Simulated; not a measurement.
# SiH2F: geometry relaxation

- system: SiH2F, multiplicity 2
- method: PBE0/def2-SVP, UKS

Figures and captions count atoms from 1; the log counts them from 0 in places.

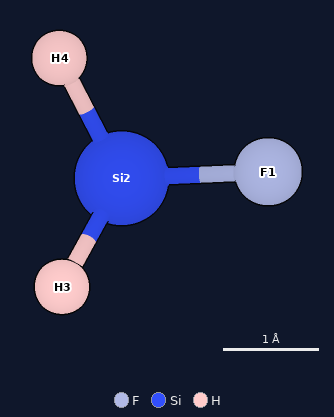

**Figure 1.** The structure as given in the input (ball-and-stick view, seen on its broad side; atoms are numbered from 1 in the order of the input).

**Input file**
```yaml
crystal:
  periodic: [false, false, false]
  atoms:
    - {symbol: F, position_ang: [-1.934800, 1.205800, -0.274500]}
    - {symbol: Si, position_ang: [-0.357800, 1.128100, 0.012400]}
    - {symbol: H, position_ang: [0.340100, 1.914200, -1.037000]}
    - {symbol: H, position_ang: [-0.099800, 1.743700, 1.341600]}
basis:
  gaussian: {orbitals: def2-SVP}
magnetization: {spin_polarized: true, initial_magnetization: 1}
hamiltonian: {xc: pbe0}
relax: {}
```

Command:
```bash
dft run input.yaml --threads 1 --pin off --max-ram 3480MiB --events-out events.jsonl --progress --plain --runs-dir runs
```

**What the program printed**
```
The last accepted step is kept in runs//last_step.txt (removed where the run ends without a failure and the disk answers)
Functional definition: PBE0
  name "PBE0"
  parameter a = 0.25
  parameter kappa = 0.804
  parameter beta = 0.06672455060314922
  exchange = (1 - a)*pbe_x(kappa = kappa, mu = beta*pi^2/3) + a*exact_x
  correlation = pbe_c(beta = beta)
419 factors; integrals over basis functions are off by at most 4.7e-4 eV
mean field evaluation 1: about -10614.8402 eV, gradient 1.9e1 eV
mean field evaluation 2: about -10613.2812 eV, gradient 3.0e1 eV
mean field evaluation 4: about -10616.0293 eV, gradient 2.6e-1 eV
mean field evaluation 8: about -10616.0329 eV, gradient 4.9e-3 eV
mean field -10616.03294511 eV, -390.1320149274 hartree, gradient 4.5e-5 eV, S^2 0.751263; 0 other end points of the search recorded, 0 dependent functions left out
the calculation of the forces begins
reference -10616.03296494 eV, -390.1320156560 hartree; 13, 12 occupied and 29, 30 virtual orbitals, 419 factors
relax step   1: F+E_penalty+E_count = -10616.03294511 eV  Δ(F+E_penalty+E_count) = +0.000e0 eV  max|allowed force component| = 8.628e-1 eV/Å  Δτ_max = 0.0000 Å  (23 SCF iters, accepted)
these checks for a lower state are left out or cut short: starts, cluster_reference, orbital_swaps, neighbouring_geometries, increment
419 factors; integrals over basis functions are off by at most 4.8e-4 eV
mean field evaluation 16: about -10616.0407 eV, gradient 6.8e-3 eV
mean field -10616.04347999 eV, -390.1324020770 hartree, gradient 4.9e-5 eV, S^2 0.751275; 0 other end points of the search recorded, 0 dependent functions left out
the calculation of the forces begins
reference -10616.04349992 eV, -390.1324028092 hartree; 13, 12 occupied and 29, 30 virtual orbitals, 419 factors
relax step   2: F+E_penalty+E_count = -10616.04347999 eV  Δ(F+E_penalty+E_count) = -1.053e-2 eV  max|allowed force component| = 4.645e-1 eV/Å  Δτ_max = 0.0306 Å  (25 SCF iters, accepted)
these checks for a lower state are left out or cut short: starts, cluster_reference, orbital_swaps, neighbouring_geometries, increment
419 factors; integrals over basis functions are off by at most 4.8e-4 eV
mean field -10616.04767674 eV, -390.1325563048 hartree, gradient 5.2e-5 eV, S^2 0.751274; 0 other end points of the search recorded, 0 dependent functions left out
the calculation of the forces begins
reference -10616.04769658 eV, -390.1325570336 hartree; 13, 12 occupied and 29, 30 virtual orbitals, 419 factors
relax step   3: F+E_penalty+E_count = -10616.04767674 eV  Δ(F+E_penalty+E_count) = -4.197e-3 eV  max|allowed force component| = 1.626e-1 eV/Å  Δτ_max = 0.0106 Å  (24 SCF iters, accepted)
these checks for a lower state are left out or cut short: starts, cluster_reference, orbital_swaps, neighbouring_geometries, increment
419 factors; integrals over basis functions are off by at most 4.8e-4 eV
mean field -10616.04813823 eV, -390.1325732642 hartree, gradient 1.4e-5 eV, S^2 0.751275; 0 other end points of the search recorded, 0 dependent functions left out
the calculation of the forces begins
reference -10616.04815802 eV, -390.1325739915 hartree; 13, 12 occupied and 29, 30 virtual orbitals, 419 factors
relax step   4: F+E_penalty+E_count = -10616.04813823 eV  Δ(F+E_penalty+E_count) = -4.615e-4 eV  max|allowed force component| = 1.153e-2 eV/Å  Δτ_max = 0.0038 Å  (23 SCF iters, accepted)
these checks for a lower state are left out or cut short: starts, cluster_reference, orbital_swaps, neighbouring_geometries, increment
419 factors; integrals over basis functions are off by at most 4.8e-4 eV
mean field evaluation 32: about -10616.0481 eV, gradient 1.0e-2 eV
mean field -10616.04814127 eV, -390.1325733757 hartree, gradient 1.4e-5 eV, S^2 0.751275; 0 other end points of the search recorded, 0 dependent functions left out
the calculation of the forces begins
reference -10616.04816106 eV, -390.1325741030 hartree; 13, 12 occupied and 29, 30 virtual orbitals, 419 factors
relax step   5: F+E_penalty+E_count = -10616.04814127 eV  Δ(F+E_penalty+E_count) = -3.035e-6 eV  max|allowed force component| = 2.825e-3 eV/Å  Δτ_max = 0.0003 Å  (18 SCF iters, accepted)
```

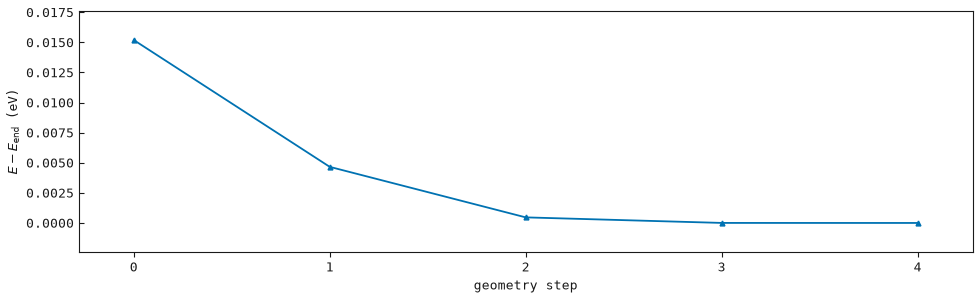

**Figure 2.** Progress of the relaxation, step by step (the first geometry is step 0 here and step 1 in the log).

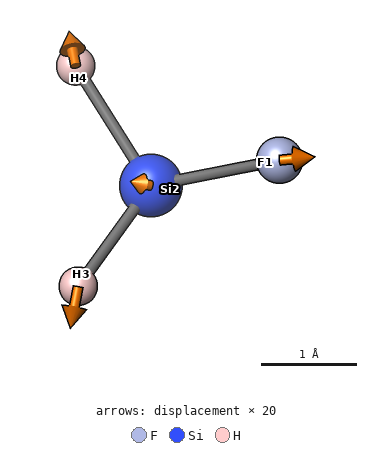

**Figure 3.** The starting structure with the displacements as orange arrows, magnified 20 times (ball-and-stick view, seen at a tilt). The two geometries are laid on each other by the best rigid fit. After 4 geometry steps the energy has fallen by 0.015 eV. Largest force component: 0.86 eV/Å at the start, 0.0028 eV/Å at the end. The largest move after the best rigid fit is that of H3, 0.023 Å. By element the largest moves are H 0.023 Å, F 0.020 Å, Si 0.013 Å. Among the contacts that change: F1–Si2 1.605 → 1.629 Å, Si2–H3 1.485 → 1.497 Å. (Atoms are counted from 1 in the order of the input.)

```
419 factors; integrals over basis functions are off by at most 4.8e-4 eV
mean field -10616.04814127 eV, -390.1325733757 hartree, gradient 1.4e-5 eV, S^2 0.751275; 1 other end points of the search recorded, 0 dependent functions left out
the calculation of the forces begins
reference -10616.04816106 eV, -390.1325741030 hartree; 13, 12 occupied and 29, 30 virtual orbitals, 419 factors
Total energy: -10616.04816106 eV, -390.1325741030 hartree
Atom 0 at    -1.953281     1.199730    -0.277819 Å, force    -0.000133     0.000602     0.000018 eV/Å
Atom 1 at    -0.351684     1.139623     0.014787 Å, force     0.002825     0.001233     0.000450 eV/Å
Atom 2 at     0.350756     1.913255    -1.057742 Å, force    -0.001485    -0.001004     0.000337 eV/Å
Atom 3 at    -0.098091     1.739192     1.363274 Å, force    -0.001207    -0.000832    -0.000805 eV/Å
Dipole moment:     0.288632    -0.017989     0.052220 e Å
```

**Trajectory as extended XYZ (Å, eV, eV/Å), 5 frames, from step=1 to step=5**
```
4
Properties=species:S:1:pos:R:3:forces:R:3 step=1 energy=-10616.03295
F    -1.9348    1.2058   -0.2745   -0.8628  -0.0105  -0.1599
Si   -0.3578    1.1281    0.0124    0.6935  -0.0571   0.1544
H     0.3401    1.9142   -1.0370    0.1306   0.0578  -0.2085
H    -0.0998    1.7437    1.3416    0.0386   0.0098   0.2140
4
Properties=species:S:1:pos:R:3:forces:R:3 step=2 energy=-10616.04348
F    -1.9451    1.1970   -0.2767   -0.4555   0.0525  -0.0803
Si   -0.3567    1.1530    0.0147    0.4645  -0.1705   0.0818
H     0.3503    1.9084   -1.0652   -0.0047   0.0604   0.0107
H    -0.1007    1.7334    1.3697   -0.0043   0.0576  -0.0123
4
Properties=species:S:1:pos:R:3:forces:R:3 step=3 energy=-10616.04768
F    -1.9508    1.1989   -0.2775   -0.1544   0.0169  -0.0273
Si   -0.3538    1.1428    0.0146    0.1626  -0.0429   0.0291
H     0.3507    1.9121   -1.0590   -0.0039   0.0135   0.0008
H    -0.0985    1.7379    1.3644   -0.0043   0.0126  -0.0027
4
Properties=species:S:1:pos:R:3:forces:R:3 step=4 energy=-10616.04814
F    -1.9534    1.1996   -0.2778   -0.0052   0.0014  -0.0009
Si   -0.3520    1.1395    0.0147    0.0115   0.0036   0.0019
H     0.3509    1.9134   -1.0576   -0.0036  -0.0027   0.0011
H    -0.0979    1.7393    1.3632   -0.0028  -0.0022  -0.0022
4
Properties=species:S:1:pos:R:3:forces:R:3 step=5 energy=-10616.04814
F    -1.9533    1.1997   -0.2778   -0.0001   0.0006   0.0000
Si   -0.3517    1.1396    0.0148    0.0028   0.0012   0.0004
H     0.3508    1.9133   -1.0577   -0.0015  -0.0010   0.0003
H    -0.0981    1.7392    1.3633   -0.0012  -0.0008  -0.0008
```

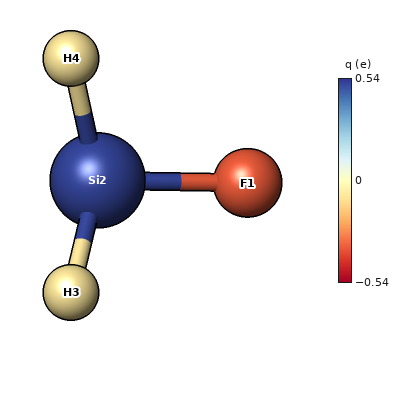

**Figure 4.** Mulliken charges, as the colour of each atom (ball-and-stick view, seen at a tilt; atoms are numbered from 1 in the order of the input). By element: F −0.35, Si +0.51 and H −0.08 e.

**Key numbers**

- outcome: converged
- total energy: −390.132574 hartree
- basis functions: 42
- largest force: 0.003 eV/Å
- ⟨S²⟩: 0.751
- SCF solution under orbital rotations: stable
- dipole moment: 1.41 D
- hardware: 1 thread of Arm Neoverse N1, 54 GiB of memory available, shared host
- wall time: 11 s
- peak memory: 0.11 GiB
